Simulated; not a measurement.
# Heat capacity of CF from its phonons

A single layer of CF with a hexagonal cell, 3.2 Å from its lowest to its highest nuclei; a = 2.606 Å in the plane. The phonons behind the curve were computed with PBE from force constants that density-functional perturbation theory gave on 6 × 6 × 1 wavevectors.

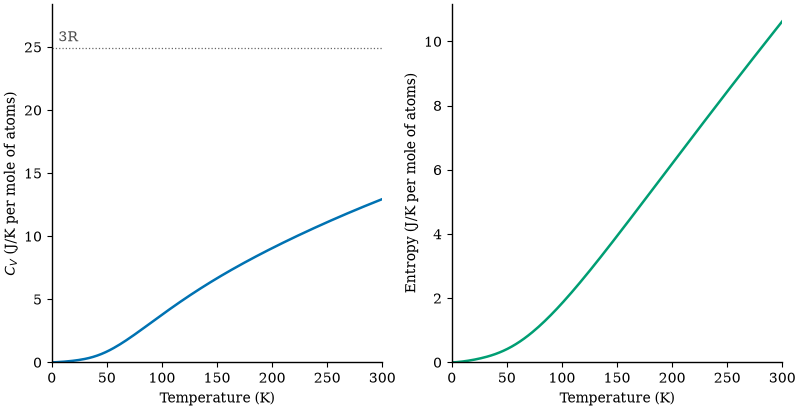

At 300 K the heat capacity is 13.0 J/K per mole of atoms, 52 % of the classical 3R = 24.9. Half of 3R is reached at 286 K. The highest phonon frequency is 1297 cm⁻¹, which corresponds to 1866 K: far below that temperature the stiffest modes are hardly excited. The vibrational entropy at 300 K is 10.7 J/K per mole of atoms. All of this is harmonic, at constant volume.

Cost of the run (DFPT phonons, PBE, CF, 4 atoms, k-mesh 12×12×1, cutoff 420 eV, q-mesh 6×6×1): 3.9 min of wall time on 8 threads of Arm Neoverse V2, shared host.
